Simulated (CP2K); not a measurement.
# AM1 run of C3H4Cl (SMILES C=[C]CCl)

Aim: the vertical ionisation energy of C3H4Cl at AM1, from 2 runs. 

The calculation is run with CP2K 2026.2.

7 further runs of the same task are left out: 1 that didn't finish, 6 set aside as unsound or not needed.

**1. The system as given**

C3H4Cl has 8 atoms, charge 0, and is taken as a doublet. As SMILES, `C=[C]CCl`. Geometry: relaxed at GFN2-xTB.

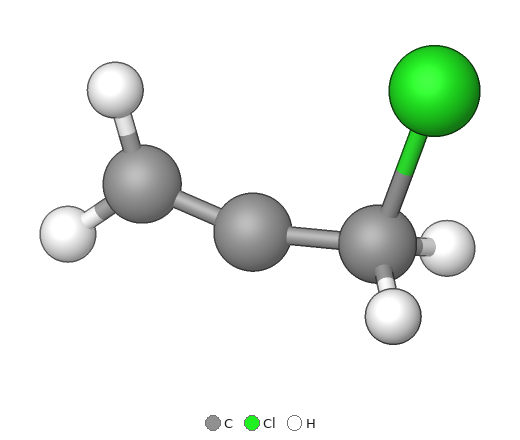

Viewed from a chosen angle; carbon grey, chlorine green, hydrogen white.

**2. Energy and gradient at AM1**

calc.inp

```
&GLOBAL
   PROJECT calc
   RUN_TYPE ENERGY_FORCE
   PRINT_LEVEL MEDIUM
&END GLOBAL

&FORCE_EVAL
   METHOD QS
   &DFT
      MULTIPLICITY 2
      UNRESTRICTED_KOHN_SHAM T
      &QS
         METHOD AM1
         EPS_DEFAULT 1.0E-10
         &SE
            &COULOMB
               CUTOFF [angstrom] 50
               RC_RANGE [angstrom] 0
            &END COULOMB
            &EXCHANGE
               CUTOFF [angstrom] 50
               RC_RANGE [angstrom] 0
            &END EXCHANGE
         &END SE
      &END QS
      &POISSON
         PERIODIC NONE
         POISSON_SOLVER ANALYTIC
      &END POISSON
      &SCF
         SCF_GUESS ATOMIC
         EPS_SCF 1.0E-07
         MAX_SCF 150
         &DIAGONALIZATION
            ALGORITHM STANDARD
         &END DIAGONALIZATION
         &MIXING
            METHOD DIRECT_P_MIXING
            ALPHA 0.4
         &END MIXING
      &END SCF
      &PRINT
         &MOMENTS
            PERIODIC F
            REFERENCE COM
            MAX_MOMENT 1
         &END MOMENTS
         &MO ON
            ENERGIES T
            OCCUPATION_NUMBERS T
            NDIGITS 6
            &EACH
               QS_SCF 0
            &END EACH
            ADD_LAST NUMERIC
         &END MO
         &HIRSHFELD OFF
         &END HIRSHFELD
      &END PRINT
   &END DFT
   &SUBSYS
      &CELL
         ABC 12.6 14.4 12.4
         PERIODIC NONE
      &END CELL
      &COORD
         C      5.593600     8.445020     6.055870
         C      6.159690     7.367880     6.471260
         C      6.551640     6.043420     6.534050
         Cl     5.818770     5.011890     5.023970
         H      4.983900     8.485240     5.156740
         H      5.688770     9.388110     6.575760
         H      6.148010     5.488780     7.376030
         H      7.616100     5.877730     6.396960
      &END COORD
   &END SUBSYS
   &PRINT
      &FORCES ON
      &END FORCES
   &END PRINT
&END FORCE_EVAL
```

Command:

```
$ OMP_NUM_THREADS=1 cp2k.psmp -i calc.inp > calc.out 2>&1
```

What it wrote, cut to the lines that bear on the results:

```text
CP2K| version string:                                       CP2K version 2026.2
[...]
 GLOBAL| Method name                                                        CP2K
[...]
 GLOBAL| Run type                                                   ENERGY_FORCE
[...]
                             - Atoms:                                          8
[...]
                             - Spherical basis functions:                     20
[...]
 Number of electrons:                                                         12
[...]
     1 P_Mix/Diag. 0.40E+00    0.0     0.38292596       -24.2720789640 -2.43E+01
[...]
    30 DIIS/Diag.  0.21E-06    0.0     0.00000007       -29.7927735638 -4.05E-13
  *** SCF run converged in    30 steps ***
  Core-core repulsion energy [eV]:                           1258.66765291429010
  Core Hamiltonian energy [eV]:                             -1287.12270605935146
  Two-electron integral energy [eV]:                        -1564.49508889997514
  Electronic energy [eV]:                                   -2069.37025050933880
  Total energy [eV]:                                         -810.70259759504893
  Atomic reference energy [eV]:                               812.75754536160275
  Heat of formation [kcal/mol]:                                47.38822501723094
[...]
 SE_DIPOLE| Moment [Debye]         -0.52379570      -1.50147067      -1.38750843
 SE_DIPOLE| Derivative [a.u.]       0.00000000       0.00000000       0.00000000
 ENERGY| Total FORCE_EVAL ( QS ) energy [hartree]            -29.792773563764118
 FORCES| Atomic forces [hartree/bohr]
 FORCES|   Atom     x               y               z               |f|
 FORCES|      1 -1.53959841E-03  4.93654113E-03 -6.02823779E-04   5.20607319E-03
 FORCES|      2 -3.23410278E-03 -2.91731024E-04 -4.54740278E-03   5.58779024E-03
 FORCES|      3 -1.65281113E-02 -3.03593107E-02 -3.71291108E-02   5.07290556E-02
 FORCES|      4  1.52723795E-02  2.64837900E-02  3.34914651E-02   4.53466090E-02
 FORCES|      5 -7.02384088E-03 -2.40242223E-04 -1.05562587E-02   1.26817450E-02
 FORCES|      6  1.73443732E-03  1.27948857E-02  7.72572478E-03   1.50467337E-02
 FORCES|      7 -8.15721350E-03 -1.02741623E-02  1.49722192E-02   1.99064284E-02
 FORCES|      8  1.94760501E-02 -3.04977060E-03 -3.35381297E-03   1.99966420E-02
 FORCES| Sum    -2.77555756E-17  9.71445147E-17  1.04083409E-15
 FORCES| Total atomic force                                       1.04572607E-15
[...]
```

It took 0.53 s on 1 thread of Arm Neoverse N1, shared host; peak memory 0.13 GiB.

**3. The singlet cation, same level**

gas.inp

```
&GLOBAL
 PROJECT gas
 RUN_TYPE ENERGY_FORCE
 PRINT_LEVEL MEDIUM
&END GLOBAL

&FORCE_EVAL
 METHOD QUICKSTEP
 &DFT
  CHARGE 1
  MULTIPLICITY 1
  &QS
   METHOD AM1
   EPS_DEFAULT 1.0E-10
   &SE
    &COULOMB
     CUTOFF [angstrom] 50
     RC_RANGE [angstrom] 0
    &END COULOMB
    &EXCHANGE
     CUTOFF [angstrom] 50
     RC_RANGE [angstrom] 0
    &END EXCHANGE
   &END SE
  &END QS
  &POISSON
   PERIODIC NONE
   POISSON_SOLVER ANALYTIC
  &END POISSON
  &SCF
   SCF_GUESS ATOMIC
   EPS_SCF 1.0E-07
   MAX_SCF 100
   ADDED_MOS 2
   &DIAGONALIZATION
    ALGORITHM STANDARD
   &END DIAGONALIZATION
   &MIXING
    METHOD DIRECT_P_MIXING
    ALPHA 0.4
   &END MIXING
  &END SCF
  &PRINT
   &MOMENTS
    PERIODIC F
    REFERENCE COM
    MAX_MOMENT 1
   &END MOMENTS
   &MO ON
    ENERGIES T
    OCCUPATION_NUMBERS T
    NDIGITS 6
    &EACH
     QS_SCF 0
    &END EACH
    ADD_LAST NUMERIC
   &END MO
   &HIRSHFELD OFF
   &END HIRSHFELD
  &END PRINT
 &END DFT
 &SUBSYS
  &CELL
   ABC [angstrom] 12.6 14.4 12.4
   PERIODIC NONE
  &END CELL
  &COORD
   C      5.593600     8.445020     6.055870
   C      6.159690     7.367880     6.471260
   C      6.551640     6.043420     6.534050
   Cl     5.818770     5.011890     5.023970
   H      4.983900     8.485240     5.156740
   H      5.688770     9.388110     6.575760
   H      6.148010     5.488780     7.376030
   H      7.616100     5.877730     6.396960
  &END COORD
 &END SUBSYS
 &PRINT
  &FORCES ON
  &END FORCES
 &END PRINT
&END FORCE_EVAL
```

Command:

```
$ OMP_NUM_THREADS=1 cp2k.psmp -i gas.inp > gas.out 2>&1
```

What it wrote, cut to the lines that bear on the results:

```text
CP2K| version string:                                       CP2K version 2026.2
[...]
 GLOBAL| Method name                                                        CP2K
[...]
 GLOBAL| Run type                                                   ENERGY_FORCE
[...]
                             - Atoms:                                          8
[...]
                             - Spherical basis functions:                     20
[...]
 Number of electrons:                                                         22
[...]
     1 P_Mix/Diag. 0.40E+00    0.0     0.73217615       -23.7953288352 -2.38E+01
[...]
    24 DIIS/Diag.  0.13E-06    0.0     0.00000010       -29.4571073987 -1.28E-13
  *** SCF run converged in    24 steps ***
  Core-core repulsion energy [eV]:                           1258.66765291429010
  Core Hamiltonian energy [eV]:                             -1249.84213658471117
  Two-electron integral energy [eV]:                        -1620.78834612034416
  Electronic energy [eV]:                                   -2060.23630964488302
  Total energy [eV]:                                         -801.56865673059303
  Atomic reference energy [eV]:                               812.75754536160275
  Heat of formation [kcal/mol]:                               258.02192190422016
[...]
 ENERGY| Total FORCE_EVAL ( QS ) energy [hartree]            -29.457107398728155
 FORCES| Atomic forces [hartree/bohr]
 FORCES|   Atom     x               y               z               |f|
 FORCES|      1  2.70402587E-02 -2.16147650E-02  3.16049412E-02   4.68747903E-02
 FORCES|      2 -3.76302420E-02  1.33183095E-02 -5.06635096E-02   6.44996409E-02
 FORCES|      3 -1.25773013E-02 -4.24716652E-02 -3.59995825E-02   5.70788997E-02
 FORCES|      4  1.99399412E-02  4.33306545E-02  4.71917622E-02   6.70985044E-02
 FORCES|      5 -1.31489354E-02  1.17073030E-03 -1.92693354E-02   2.33574913E-02
 FORCES|      6 -7.02106255E-04  2.51175283E-02  9.06652269E-03   2.67130121E-02
 FORCES|      7 -8.55234902E-03 -1.39059542E-02  2.03837278E-02   2.61154091E-02
 FORCES|      8  2.56307340E-02 -4.94483823E-03 -2.31452644E-03   2.62057815E-02
 FORCES| Sum    -7.97972799E-17 -3.74700271E-16  4.02455846E-16
 FORCES| Total atomic force                                       5.55642517E-16
[...]
```

It took 0.5 s on 1 thread of Arm Neoverse N1, shared host; peak memory 0.13 GiB.

**4. Results**

Level: AM1.

```
                                                 quantity           value
                             doublet C3H4Cl: total energy    -29.79277 Eh
                            doublet C3H4Cl: dipole moment          2.11 D
       doublet C3H4Cl: HOMO energy (highest over α and β)        -9.67 eV
doublet C3H4Cl: heat of formation at this unrelaxed shape   47.4 kcal/mol
                 doublet C3H4Cl: largest force on an atom      2.609 eV/Å
                             singlet cation: total energy    -29.45711 Eh
                              singlet cation: HOMO energy       -16.76 eV
                              singlet cation: LUMO energy        -8.54 eV
                            singlet cation: HOMO–LUMO gap         8.22 eV
singlet cation: heat of formation at this unrelaxed shape  258.0 kcal/mol
                 singlet cation: largest force on an atom      3.450 eV/Å
       vertical ionisation energy (to the singlet cation)        9.134 eV
```

In words: Removing an electron at fixed nuclei costs 9.13 eV (881 kJ/mol). The largest force (doublet C3H4Cl) is 2.61 eV/Å: the shape isn't a stationary point for this species at this level. Only the singlet of the ionised species was computed; a triplet could lie lower.
